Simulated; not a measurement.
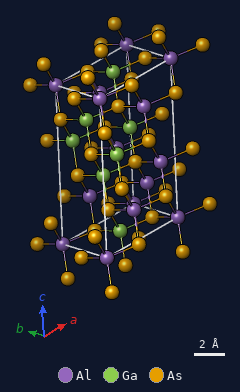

This is the input geometry for a relaxation of crystalline AlGaAs2 (a generated structure, set up in P1) (coarse preliminary run). A ball-and-stick model of the cell of the calculation, seen slightly off an axis.

Case: elements placed on the zinc blende lattice at random, relaxed further on a centred mesh.

These are results of DFT PBE, scalar-relativistic, plane waves, PAW, not measurements.

Input
```yaml
crystal:
  lattice:
    - [2.8928556183, 2.8922021687, 5.7040888923]
    - [-2.8898708011, -2.8923254711, 5.7026581349]
    - [8.615864932, -5.725587564, 2.853987021]
  atoms:
    - { symbol: Al, position: [0.601457935, 0.9994677442, 0.7992399557] }
    - { symbol: Al, position: [0.0012336053, 0.9999851107, 0.999534658] }
    - { symbol: Al, position: [0.4018255711, 0.9995847994, 0.1991253125] }
    - { symbol: Al, position: [0.8009981247, 0.0001943193, 0.3992105777] }
    - { symbol: Al, position: [0.9000139261, 0.5009920789, 0.1993031393] }
    - { symbol: Ga, position: [0.2006233516, 0.999143735, 0.5993897529] }
    - { symbol: Ga, position: [0.1005980314, 0.4997458085, 0.7993554701] }
    - { symbol: Ga, position: [0.3006402764, 0.4995725662, 0.3993811693] }
    - { symbol: Ga, position: [0.7000228644, 0.5011987348, 0.5991633024] }
    - { symbol: Ga, position: [0.5001675027, 0.5000501161, 0.9992291824] }
    - { symbol: As, position: [0.5762310357, 0.8762565357, 0.5992015006] }
    - { symbol: As, position: [0.475945789, 0.3738460279, 0.798942947] }
    - { symbol: As, position: [0.9748875029, 0.8752189428, 0.8000759964] }
    - { symbol: As, position: [0.3755912039, 0.8759409422, 0.9991856105] }
    - { symbol: As, position: [0.775627427, 0.8752163145, 0.1994402446] }
    - { symbol: As, position: [0.6765001112, 0.3742230297, 0.3986454586] }
    - { symbol: As, position: [0.1753128137, 0.8753188601, 0.3986255137] }
    - { symbol: As, position: [0.0751283564, 0.3747155267, 0.5994710576] }
    - { symbol: As, position: [0.8756225194, 0.3742844872, 0.9999331671] }
    - { symbol: As, position: [0.2742792207, 0.3739300437, 0.1992880343] }
  symmetry: { detect: false }
basis:
  ecutwfc: 420
kpoints:
  mp_grid: { grid: [3, 3, 2] }
hamiltonian:
  xc: pbe
scf:
  occupations: { method: gaussian, width: 0.1 }
  lower_state_search: "off"
output:
  forces: true
  stress: true
  eigenvalues: true
relax:
  adjacent_minimum: "off"
  f_tol: 0.04
  max_steps: 25
  cell: { stress_tol: 0.3 }
```

Command:
```bash
dft run input.yaml --threads 4 --pin off --max-ram 9216MiB --backend cpu --events-out ev --progress --plain --runs-dir out
```

What does the optimiser find from here?

Answer. The largest move relative to the cell is that of Al1, 0.005 Å along [−3 −2 1]. Largest moves by element: Al 0.005 Å, Ga 0.004 Å, As 0.003 Å. The volume changes by −0.3 %, with a 7.019 → 7.024 Å (+0.1 %), b 7.017 → 7.024 Å (+0.1 %), c 10.731 → 10.728 Å (0.0 %), α 83.9° → 83.8°, γ 71.3° → 70.6°. Some distances before and after: Al1–As12 2.488 → 2.481 Å, Ga10–As14 2.498 → 2.491 Å, Ga7–As18 2.480 → 2.484 Å. The space group stays P1 (No. 1). Over 2 accepted moves (3 points after the start) the energy falls by 0.5 meV per atom. Largest force component: 0.058 eV/Å at the start, 0.016 eV/Å at the end. Pressure: −0.18 GPa at the start and 0.00 GPa at the end. At 1 point the geometry stayed and the basis and grid were re-selected for the new cell (energy shift of less than 0.05 meV per atom at most each time). The run took 89 s on 4 threads of Arm Neoverse V2 (shared host), peak memory 1.7 GiB.

Step by step:

```tsv
step	E − E(0), meV/atom	largest force component, eV/Å	pressure, GPa	volume, Å³/atom	note
0	0.00	0.0579	-0.18	23.653	
1	-0.41	0.0446	0.00	23.588	
2	-0.53	0.0157	0.00	23.587	
3	-0.52	0.0157	0.00	23.587	same geometry, new basis
```

Final geometry:

```
Al Ga As
1.0
     2.87012    2.87060    5.73196
    -2.87062   -2.87009    5.73196
     8.60330   -5.73287    2.86535
Al Ga As
5 5 10
Cartesian
  5.7338 -5.7253 11.4621
  5.7319 -8.5965 8.6002
  -0.0035 -2.8581 8.6020
  2.8613 -2.8597 11.4644
  2.8600 0.0037 8.6018
  2.8633 -5.7282 8.5963
  5.7306 -5.7300 5.7330
  2.8615 -2.8605 5.7335
  5.7269 -2.8628 8.5986
  8.5976 -5.7274 8.5980
  4.2946 -4.2947 10.0420
  7.1698 -4.2874 7.1601
  7.1673 -4.3010 12.8990
  7.1609 -7.1658 10.0368
  1.4287 -1.4272 10.0341
  4.2971 -1.4172 7.1653
  1.4188 -4.2954 7.1669
  4.2967 -4.2952 4.2986
  1.4398 1.4404 7.1649
  1.4288 -1.4272 4.2882
```
